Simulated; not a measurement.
**SiGeBH₅O: geometry optimisation**

The task: find the minimum of SiGeBH₅O nearest to the start.

Program: an electronic-structure code. Level of theory: RKS PBE-D4/def2-SVP. These are calculated values, not measurements.

### 1 The starting structure

SMILES `[GeH3][SiH]1BO1`, 9 atoms, charge 0, spin multiplicity 1.

Atoms are counted from 1 here; the program's logs count them from 0.

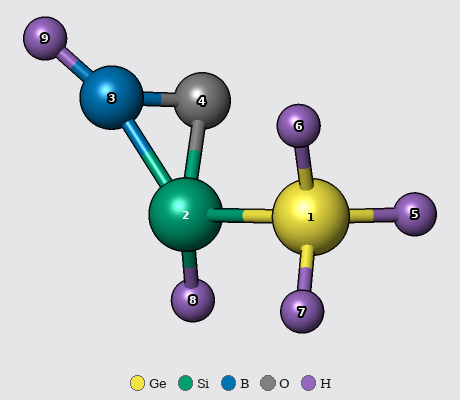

As it starts; germanium yellow, silicon teal, boron blue, oxygen grey, hydrogen purple; atoms are numbered from 1 in the order of the file.

Geometry (Å):

```
atom     x (Å)     y (Å)     z (Å)
 Ge1  -0.45446   1.59316  -0.01499
 Si2   0.77973  -0.43054  -0.29682
  B3   0.37456  -2.07959   0.64365
  O4  -0.43560  -1.82661  -0.38549
  H5  -1.44489   1.80504  -1.19139
  H6  -1.25614   1.52161   1.30970
  H7   0.50705   2.80894   0.04614
  H8   1.57971  -0.45241  -1.57263
  H9   0.43853  -2.98592   1.44474
```

### 2 Relaxation

input.yaml

```yaml
crystal:
  periodic: [false, false, false]
  atoms:
    - { symbol: Ge, position_ang: [-0.45446, 1.593164, -0.014995] }
    - { symbol: Si, position_ang: [0.779734, -0.430537, -0.296817] }
    - { symbol: B, position_ang: [0.374563, -2.079588, 0.643648] }
    - { symbol: O, position_ang: [-0.435601, -1.826605, -0.385488] }
    - { symbol: H, position_ang: [-1.44489, 1.805042, -1.191395] }
    - { symbol: H, position_ang: [-1.256139, 1.521613, 1.309695] }
    - { symbol: H, position_ang: [0.507051, 2.808943, 0.046145] }
    - { symbol: H, position_ang: [1.579711, -0.452413, -1.572634] }
    - { symbol: H, position_ang: [0.438532, -2.985919, 1.44474] }
basis:
  gaussian: { orbitals: def2-SVP }
hamiltonian:
  xc: pbe
  dispersion: d4
output:
  forces: true
relax:
  f_tol: 0.003
  max_steps: 120
```

The run is started by

```console
dft run input.yaml --threads 1 --pin off --max-ram 2560MiB --backend cpu --events-out ev --progress --plain --runs-dir out
```

The program printed:

```text
Warning: RAYON_NUM_THREADS=1 ignored (pool sized by the plan → 1); use --threads N
The last accepted step is kept in <dir> (removed where the run ends without a failure and the disk answers)
Engine: dft, aarch64-unknown-linux-gnu
Functional definition: PBE
  parameter kappa = 0.804
  parameter beta = 0.06672455060314922
  exchange = pbe_x(kappa = kappa, mu = beta*pi^2/3)
  correlation = pbe_c(beta = beta)
1134 factors; their error is unknown
mean field evaluation 1: about -67166.9665 eV, gradient 5.4e1 eV
mean field evaluation 2: about -67103.3480 eV, gradient 1.7e2 eV
mean field evaluation 4: about -67172.5757 eV, gradient 1.6e1 eV
mean field evaluation 8: about -67173.0771 eV, gradient 9.4e-2 eV
mean field evaluation 16: about -67173.0025 eV, gradient 2.3e-5 eV
mean field -67173.00248948 eV, -2468.5623099921 hartree, gradient 2.3e-5 eV, S^2 0.000000; 0 other end points of the search recorded, 0 dependent functions left out
the calculation of the forces begins
reference -67173.00252871 eV, -2468.5623114338 hartree; 32, 32 occupied and 71, 71 virtual orbitals, 1134 factors
relax step   1: F+E_penalty+E_count = -67173.18766699 eV  Δ(F+E_penalty+E_count) = +0.000e0 eV  max|allowed force component| = 1.532e-2 eV/Å  Δτ_max = 0.0000 Å  (27 SCF iters, accepted)
these checks for a lower state are left out or cut short: starts, cluster_reference, orbital_swaps, neighbouring_geometries, increment
1134 factors; their error is unknown
mean field -67173.00272460 eV, -2468.5623186325 hartree, gradient 2.0e-5 eV, S^2 0.000000; 0 other end points of the search recorded, 0 dependent functions left out
the calculation of the forces begins
reference -67173.00276383 eV, -2468.5623200742 hartree; 32, 32 occupied and 71, 71 virtual orbitals, 1134 factors
relax step   2: F+E_penalty+E_count = -67173.18784065 eV  Δ(F+E_penalty+E_count) = -1.737e-4 eV  max|allowed force component| = 9.072e-3 eV/Å  Δτ_max = 0.0067 Å  (24 SCF iters, accepted)
these checks for a lower state are left out or cut short: starts, cluster_reference, orbital_swaps, neighbouring_geometries, increment
1134 factors; their error is unknown
mean field -67173.00315997 eV, -2468.5623346319 hartree, gradient 1.2e-5 eV, S^2 0.000000; 0 other end points of the search recorded, 0 dependent functions left out
the calculation of the forces begins
reference -67173.00319919 eV, -2468.5623360734 hartree; 32, 32 occupied and 71, 71 virtual orbitals, 1134 factors
relax step   3: F+E_penalty+E_count = -67173.18802939 eV  Δ(F+E_penalty+E_count) = -1.887e-4 eV  max|allowed force component| = 1.793e-2 eV/Å  Δτ_max = 0.0206 Å  (30 SCF iters, accepted)
these checks for a lower state are left out or cut short: starts, cluster_reference, orbital_swaps, neighbouring_geometries, increment
1134 factors; their error is unknown
mean field evaluation 32: about -67173.0031 eV, gradient 2.8e-1 eV
mean field -67173.00327869 eV, -2468.5623389948 hartree, gradient 1.4e-5 eV, S^2 0.000000; 0 other end points of the search recorded, 0 dependent functions left out
the calculation of the forces begins
reference -67173.00331792 eV, -2468.5623404365 hartree; 32, 32 occupied and 71, 71 virtual orbitals, 1134 factors
relax step   4: F+E_penalty+E_count = -67173.18810933 eV  Δ(F+E_penalty+E_count) = -7.995e-5 eV  max|allowed force component| = 1.755e-2 eV/Å  Δτ_max = 0.0066 Å  (23 SCF iters, accepted)
these checks for a lower state are left out or cut short: starts, cluster_reference, orbital_swaps, neighbouring_geometries, increment
1134 factors; their error is unknown
mean field -67173.00337096 eV, -2468.5623423859 hartree, gradient 1.2e-5 eV, S^2 0.000000; 0 other end points of the search recorded, 0 dependent functions left out
the calculation of the forces begins
reference -67173.00341022 eV, -2468.5623438287 hartree; 32, 32 occupied and 71, 71 virtual orbitals, 1134 factors
relax step   5: F+E_penalty+E_count = -67173.18826621 eV  Δ(F+E_penalty+E_count) = -1.569e-4 eV  max|allowed force component| = 2.604e-2 eV/Å  Δτ_max = 0.0201 Å  (29 SCF iters, accepted)
these checks for a lower state are left out or cut short: starts, cluster_reference, orbital_swaps, neighbouring_geometries, increment
1134 factors; their error is unknown
mean field -67173.00351742 eV, -2468.5623477679 hartree, gradient 1.2e-5 eV, S^2 0.000000; 0 other end points of the search recorded, 0 dependent functions left out
the calculation of the forces begins
reference -67173.00355668 eV, -2468.5623492108 hartree; 32, 32 occupied and 71, 71 virtual orbitals, 1134 factors
relax step   6: F+E_penalty+E_count = -67173.18837965 eV  Δ(F+E_penalty+E_count) = -1.134e-4 eV  max|allowed force component| = 3.665e-2 eV/Å  Δτ_max = 0.0264 Å  (29 SCF iters, accepted)
these checks for a lower state are left out or cut short: starts, cluster_reference, orbital_swaps, neighbouring_geometries, increment
1134 factors; their error is unknown
mean field -67173.00357796 eV, -2468.5623499929 hartree, gradient 1.2e-5 eV, S^2 0.000000; 0 other end points of the search recorded, 0 dependent functions left out
the calculation of the forces begins
reference -67173.00361720 eV, -2468.5623514350 hartree; 32, 32 occupied and 71, 71 virtual orbitals, 1134 factors
relax step   7: F+E_penalty+E_count = -67173.18843862 eV  Δ(F+E_penalty+E_count) = -5.897e-5 eV  max|allowed force component| = 3.069e-2 eV/Å  Δτ_max = 0.0213 Å  (30 SCF iters, accepted)
these checks for a lower state are left out or cut short: starts, cluster_reference, orbital_swaps, neighbouring_geometries, increment
1134 factors; their error is unknown
mean field evaluation 64: about -67173.0036 eV, gradient 1.2e-5 eV
mean field -67173.00360318 eV, -2468.5623509199 hartree, gradient 1.2e-5 eV, S^2 0.000000; 0 other end points of the search recorded, 0 dependent functions left out
the calculation of the forces begins
reference -67173.00364242 eV, -2468.5623523616 hartree; 32, 32 occupied and 71, 71 virtual orbitals, 1134 factors
relax step   8: F+E_penalty+E_count = -67173.18846922 eV  Δ(F+E_penalty+E_count) = -3.060e-5 eV  max|allowed force component| = 1.505e-2 eV/Å  Δτ_max = 0.0109 Å  (30 SCF iters, accepted)
these checks for a lower state are left out or cut short: starts, cluster_reference, orbital_swaps, neighbouring_geometries, increment
1134 factors; their error is unknown
mean field -67173.00359007 eV, -2468.5623504378 hartree, gradient 1.8e-5 eV, S^2 0.000000; 0 other end points of the search recorded, 0 dependent functions left out
the calculation of the forces begins
reference -67173.00362930 eV, -2468.5623518794 hartree; 32, 32 occupied and 71, 71 virtual orbitals, 1134 factors
relax step   9: F+E_penalty+E_count = -67173.18848666 eV  Δ(F+E_penalty+E_count) = -1.744e-5 eV  max|allowed force component| = 7.751e-3 eV/Å  Δτ_max = 0.0032 Å  (22 SCF iters, accepted)
these checks for a lower state are left out or cut short: starts, cluster_reference, orbital_swaps, neighbouring_geometries, increment
1134 factors; their error is unknown
mean field -67173.00357847 eV, -2468.5623500115 hartree, gradient 3.6e-5 eV, S^2 0.000000; 0 other end points of the search recorded, 0 dependent functions left out
the calculation of the forces begins
reference -67173.00361770 eV, -2468.5623514532 hartree; 32, 32 occupied and 71, 71 virtual orbitals, 1134 factors
relax step  10: F+E_penalty+E_count = -67173.18849086 eV  Δ(F+E_penalty+E_count) = -4.199e-6 eV  max|allowed force component| = 4.648e-3 eV/Å  Δτ_max = 0.0012 Å  (19 SCF iters, accepted)
these checks for a lower state are left out or cut short: starts, cluster_reference, orbital_swaps, neighbouring_geometries, increment
1134 factors; their error is unknown
mean field -67173.00358993 eV, -2468.5623504326 hartree, gradient 1.2e-5 eV, S^2 0.000000; 0 other end points of the search recorded, 0 dependent functions left out
the calculation of the forces begins
reference -67173.00362916 eV, -2468.5623518743 hartree; 32, 32 occupied and 71, 71 virtual orbitals, 1134 factors
relax step  11: F+E_penalty+E_count = -67173.18849259 eV  Δ(F+E_penalty+E_count) = -1.730e-6 eV  max|allowed force component| = 2.804e-3 eV/Å  Δτ_max = 0.0009 Å  (19 SCF iters, accepted)
1134 factors; their error is unknown
mean field evaluation 96: about -67173.0036 eV, gradient 2.2e-5 eV
mean field -67173.00358993 eV, -2468.5623504326 hartree, gradient 1.2e-5 eV, S^2 0.000000; 1 other end points of the search recorded, 0 dependent functions left out
the calculation of the forces begins
reference -67173.00362916 eV, -2468.5623518743 hartree; 32, 32 occupied and 71, 71 virtual orbitals, 1134 factors
Total energy: -67173.18853182 eV, -2468.5691469219 hartree
Atom 0 at    -0.459783     1.594250    -0.021476 Å, force    -0.000711     0.000404     0.000182 eV/Å
Atom 1 at     0.755257    -0.437142    -0.320884 Å, force     0.002581     0.002082    -0.000830 eV/Å
Atom 2 at     0.400941    -2.074721     0.658334 Å, force    -0.000238    -0.002576     0.000866 eV/Å
Atom 3 at    -0.445681    -1.846670    -0.346954 Å, force    -0.002804    -0.001137    -0.000920 eV/Å
Atom 4 at    -1.387667     1.884910    -1.231373 Å, force    -0.000382    -0.000214    -0.000573 eV/Å
Atom 5 at    -1.320619     1.494569     1.263643 Å, force     0.000052     0.000125     0.000214 eV/Å
Atom 6 at     0.531884     2.778003     0.132306 Å, force     0.000525     0.000040     0.000410 eV/Å
Atom 7 at     1.513740    -0.472214    -1.621701 Å, force     0.000101    -0.000073     0.000621 eV/Å
Atom 8 at     0.500428    -2.967284     1.471003 Å, force     0.000876     0.001349     0.000030 eV/Å
Dipole moment:     0.128994     0.158730     0.044103 e Å
```

Wall time 36 s (1 thread of Arm Neoverse V2, shared host); peak memory 0.15 GiB.

Relaxation path:

```
step  energy from step 1 (eV)  largest force component (eV/Å)
   1                   0.0000                          0.0153
   2                  -0.0002                          0.0091
   3                  -0.0004                          0.0179
   4                  -0.0004                          0.0176
   5                  -0.0006                          0.0260
   6                  -0.0007                          0.0367
   7                  -0.0008                          0.0307
   8                  -0.0008                          0.0151
   9                  -0.0008                          0.0078
  10                  -0.0008                          0.0046
  11                  -0.0008                          0.0028
```

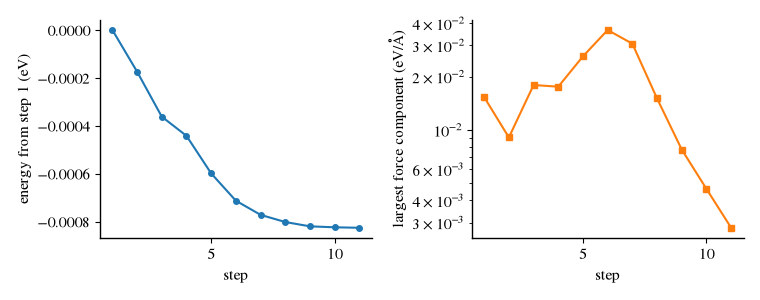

Energy and largest force along the relaxation.

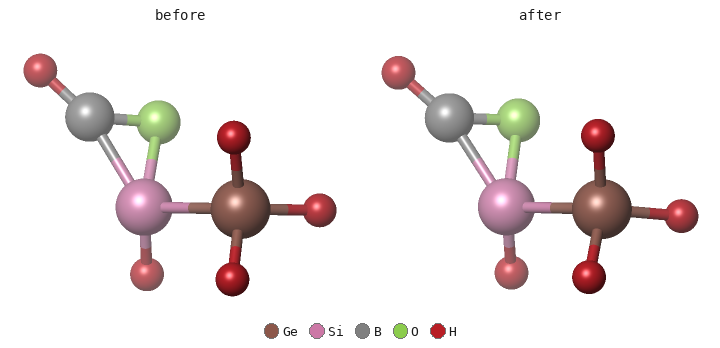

The geometry before (left) and after (right).

Bonds that changed most:

```
   bond  before (Å)  after (Å)  change (Å)
Ge1–Si2       2.387      2.386      -0.001
 Si2–O4       1.853      1.852      -0.001
 Ge1–H7       1.551      1.552      +0.001
 Si2–B3       1.941      1.941      -0.000
 Si2–H8       1.506      1.506      +0.000
 Ge1–H5       1.552      1.552      -0.000
  B3–H9       1.211      1.211      -0.000
  B3–O4       1.334      1.334      -0.000
```

### 3 What came out

| quantity | value |
| --- | --- |
| energy gained | 0.0008 eV |
| root mean square move | 0.070 Å |
| dipole moment | 1.01 D |

Bond lengths: Ge1–Si2 2.386 Å, Ge1–H5 1.552 Å, Ge1–H6 1.550 Å, Ge1–H7 1.552 Å, Si2–B3 1.941 Å, Si2–O4 1.852 Å, Si2–H8 1.506 Å, B3–O4 1.334 Å, B3–H9 1.211 Å. Angles: Si2–Ge1–H5 111.5°, Si2–Ge1–H6 109.4°, Si2–Ge1–H7 109.7°, H5–Ge1–H6 109.0°, H5–Ge1–H7 108.4°, H6–Ge1–H7 108.8°, Ge1–Si2–B3 124.2°, Ge1–Si2–O4 108.6°, Ge1–Si2–H8 112.6°, B3–Si2–O4 41.1°, B3–Si2–H8 120.5°, O4–Si2–H8 107.3°, Si2–B3–O4 65.9°, Si2–B3–H9 161.0°, O4–B3–H9 133.1°, Si2–O4–B3 73.0°. No frequencies were computed here.
